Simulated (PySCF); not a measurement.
Geometry relaxation of C$_{2}$H$_{3}$F$_{2}$O

C$_{2}$H$_{3}$F$_{2}$O, multiplicity 2, computed with PBE0-D3(BJ)/def2-SVP geometry optimisation, gas phase (PySCF 2.14.0).

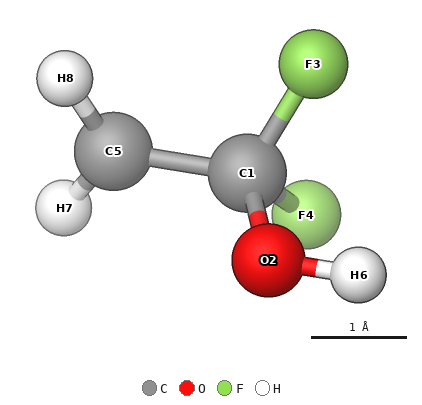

The input geometry (ball-and-stick view, seen at a tilt; atoms are numbered from 1 in the order of the input). Bond lengths as drawn: C–C 1.45 Å, C–F 1.36 to 1.38 Å, C–H 1.06 to 1.09 Å, C–O 1.37 Å and H–O 0.97 Å.

### Input
```
{"job": {"xc": "PBE0", "basis": "def2-SVP", "d3": "d3bj", "grid": 2, "kind": "geom", "shake": 0.01}, "charge": 0, "multiplicity": 2}
C     -0.314492    -0.062385     0.037385
O     -0.490266     1.267176    -0.246136
F     -0.937858    -0.327083     1.239097
F     -1.044195    -0.785123    -0.854451
C      1.076791    -0.462607     0.008348
H     -1.424670     1.527737    -0.231648
H      1.516690    -0.805768    -0.897688
H      1.664076    -0.380501     0.917192
```

The first line tells a small driver script what to run in PySCF; the rest is the geometry in Å.

Machine: 1 CPU thread, shared host.

Command:
```bash
OMP_NUM_THREADS=1 python <driver script> task.json out
```

### Log
```
step   0  E = -352.24783400  max force = 0.051796
step   1  E = -352.24635842  max force = 0.043646
step   2  E = -352.24980532  max force = 0.013569
step   3  E = -352.25059646  max force = 0.005688
step   4  E = -352.25091595  max force = 0.004032
step   5  E = -352.25109460  max force = 0.005724
step   6  E = -352.25118928  max force = 0.003346
step   7  E = -352.25121226  max force = 0.000423
step   8  E = -352.25121321  max force = 0.000137
optimisation converged
```

### Trajectory as extended XYZ (Å, eV, eV/Å), 9 frames, from step=0 to step=8
```
8
Properties=species:S:1:pos:R:3:forces:R:3 step=0 energy=-9585.15179
C    -0.3145   -0.0624    0.0374   -2.6635   1.1006   0.0019
O    -0.4903    1.2672   -0.2461    0.7225  -0.1472   0.0690
F    -0.9379   -0.3271    1.2391    0.7214  -0.0035  -0.2281
F    -1.0442   -0.7851   -0.8545    0.1428  -0.2584  -0.2349
C     1.0768   -0.4626    0.0083    0.4908   0.0053   1.0498
H    -1.4247    1.5277   -0.2316    0.1109  -0.4723   0.1016
H     1.5167   -0.8058   -0.8977    0.3479  -0.2709  -0.8811
H     1.6641   -0.3805    0.9172    0.1271   0.0464   0.1216
8
Properties=species:S:1:pos:R:3:forces:R:3 step=1 energy=-9585.11163
C    -0.2955   -0.1460    0.0427    2.2444  -1.5831   0.1254
O    -1.1759    0.8310    0.0687   -0.9182   0.5080   0.1005
F    -0.2273   -0.8142    1.2443   -0.7284   0.1381   0.1476
F    -0.6261   -1.1251   -0.8554   -0.4968   0.2666   0.0024
C     1.1144    0.2534   -0.2343   -0.1478   0.2469  -0.3104
H    -2.0310    0.4441    0.3187    0.0231   0.1647  -0.0544
H     1.5182    0.0659   -1.2294    0.0267   0.1214  -0.0144
H     1.7704    0.4532    0.6115   -0.0029   0.1373   0.0033
8
Properties=species:S:1:pos:R:3:forces:R:3 step=2 energy=-9585.20543
C    -0.2651   -0.1949    0.0554    0.0701  -0.6978   0.1361
O    -1.1463    0.8105    0.0726   -0.2020   0.6428  -0.0282
F    -0.2993   -0.8377    1.2728    0.1454   0.1164  -0.3510
F    -0.6764   -1.1389   -0.8448    0.1892   0.0709   0.1048
C     1.1280    0.2487   -0.2485   -0.1832  -0.2623   0.2005
H    -2.0184    0.4616    0.3122    0.1272  -0.0456  -0.0271
H     1.5493    0.1165   -1.2452   -0.1370   0.0517  -0.0415
H     1.7753    0.4967    0.5923   -0.0096   0.1239   0.0064
8
Properties=species:S:1:pos:R:3:forces:R:3 step=3 energy=-9585.22696
C    -0.2599   -0.2163    0.0621   -0.0604  -0.1334   0.1600
O    -1.1230    0.8220    0.0717   -0.0012   0.0637  -0.0099
F    -0.3060   -0.8607    1.2700    0.0265   0.0983  -0.2139
F    -0.6637   -1.1498   -0.8472    0.0618   0.1195   0.0969
C     1.1228    0.2359   -0.2321    0.0466  -0.2925   0.0097
H    -2.0003    0.4832    0.2974   -0.0444  -0.0295   0.0046
H     1.5022    0.1216   -1.2471    0.0214   0.0936  -0.0105
H     1.7752    0.5264    0.5921   -0.0502   0.0803  -0.0369
8
Properties=species:S:1:pos:R:3:forces:R:3 step=4 energy=-9585.23565
C    -0.2593   -0.2295    0.0677   -0.0622   0.1347  -0.0581
O    -1.1102    0.8272    0.0731    0.0609  -0.1654   0.0278
F    -0.3092   -0.8706    1.2675   -0.0181   0.0414   0.0338
F    -0.6678   -1.1552   -0.8399   -0.0739   0.0109  -0.0403
C     1.1231    0.2078   -0.2314    0.2073  -0.1346   0.0535
H    -1.9917    0.4946    0.2930   -0.0538   0.0040   0.0051
H     1.5044    0.1411   -1.2500   -0.0446   0.0431  -0.0140
H     1.7578    0.5469    0.5869   -0.0157   0.0658  -0.0079
8
Properties=species:S:1:pos:R:3:forces:R:3 step=5 energy=-9585.24051
C    -0.2555   -0.2398    0.0699   -0.0678   0.2944  -0.0265
O    -1.0973    0.8262    0.0752    0.0475  -0.1352   0.0064
F    -0.3177   -0.8757    1.2661   -0.0311  -0.1028   0.1852
F    -0.6738   -1.1539   -0.8418   -0.0442  -0.0586  -0.0728
C     1.1345    0.1818   -0.2200    0.0736  -0.0869  -0.0792
H    -1.9846    0.4996    0.2851    0.0041   0.0185  -0.0081
H     1.4837    0.1515   -1.2514    0.0418   0.0447  -0.0036
H     1.7578    0.5727    0.5838   -0.0239   0.0260  -0.0013
8
Properties=species:S:1:pos:R:3:forces:R:3 step=6 energy=-9585.24309
C    -0.2558   -0.2435    0.0716    0.0121   0.1721  -0.0473
O    -1.0910    0.8247    0.0765    0.0284  -0.0655   0.0140
F    -0.3205   -0.8797    1.2706   -0.0240  -0.0624   0.0722
F    -0.6806   -1.1551   -0.8421   -0.0220  -0.0435  -0.0077
C     1.1397    0.1676   -0.2201   -0.0114  -0.0428  -0.0282
H    -1.9811    0.5035    0.2825    0.0078   0.0136  -0.0061
H     1.4863    0.1614   -1.2531    0.0160   0.0171  -0.0010
H     1.7501    0.5835    0.5810   -0.0070   0.0117   0.0041
8
Properties=species:S:1:pos:R:3:forces:R:3 step=7 energy=-9585.24371
C    -0.2553   -0.2446    0.0714    0.0074   0.0102  -0.0133
O    -1.0865    0.8239    0.0776    0.0121   0.0007  -0.0012
F    -0.3227   -0.8836    1.2717    0.0038  -0.0063   0.0202
F    -0.6845   -1.1584   -0.8399   -0.0042   0.0032  -0.0066
C     1.1419    0.1609   -0.2209   -0.0217  -0.0095   0.0028
H    -1.9785    0.5071    0.2813    0.0026   0.0005  -0.0013
H     1.4884    0.1674   -1.2541    0.0004   0.0006   0.0002
H     1.7444    0.5897    0.5797   -0.0004   0.0007  -0.0009
8
Properties=species:S:1:pos:R:3:forces:R:3 step=8 energy=-9585.24374
C    -0.2551   -0.2454    0.0716    0.0063   0.0006  -0.0070
O    -1.0850    0.8238    0.0777    0.0005   0.0053   0.0032
F    -0.3224   -0.8842    1.2725   -0.0015  -0.0019  -0.0018
F    -0.6848   -1.1585   -0.8403   -0.0046   0.0012   0.0061
C     1.1415    0.1598   -0.2207   -0.0016  -0.0045   0.0006
H    -1.9775    0.5080    0.2806   -0.0009   0.0008  -0.0005
H     1.4874    0.1683   -1.2540    0.0006  -0.0010   0.0001
H     1.7430    0.5907    0.5796    0.0012  -0.0005  -0.0007
```

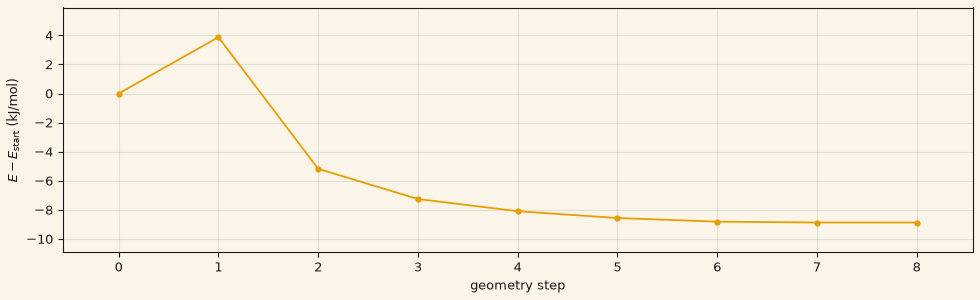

Progress of the relaxation, step by step (steps are counted from 0).

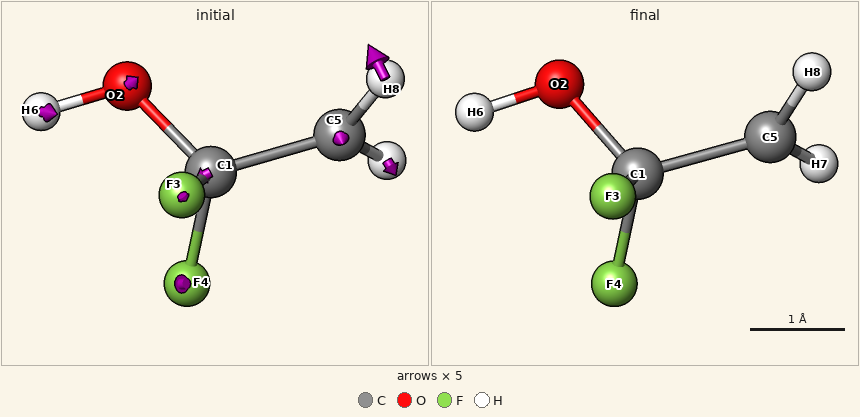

Before (left) and after (right) the relaxation, at one scale (ball-and-stick view, seen at an oblique angle). The pink arrows give the displacements, magnified 5 times. The largest move after the best rigid fit is that of H8, 0.088 Å. Largest moves by element: H 0.088 Å, F 0.044 Å, C 0.039 Å, O 0.035 Å. Among the contacts that change: C1–C5 1.448 → 1.483 Å, C5–H7 1.064 → 1.090 Å, C1–F3 1.379 → 1.362 Å, C1–O2 1.371 → 1.353 Å. Among the angles that change: C1–O2–H6 112.4° → 108.0°, F3–C1–C5 113.5° → 110.4°. The energy falls by 8.87 kJ/mol in 8 geometry steps. Largest force component: 2.7 eV/Å at the start, 0.007 eV/Å at the end. (Atoms are counted from 1 in the order of the input.)

### Summary

- outcome: converged
- total energy: −352.251213 hartree
- ⟨S²⟩: 0.754
- dipole moment: 0.79 D
- point group: C1
- wall time: 43 s
- peak memory: 0.45 GiB

Hardware used: one thread of Arm Neoverse V1. The machine was shared with other jobs.
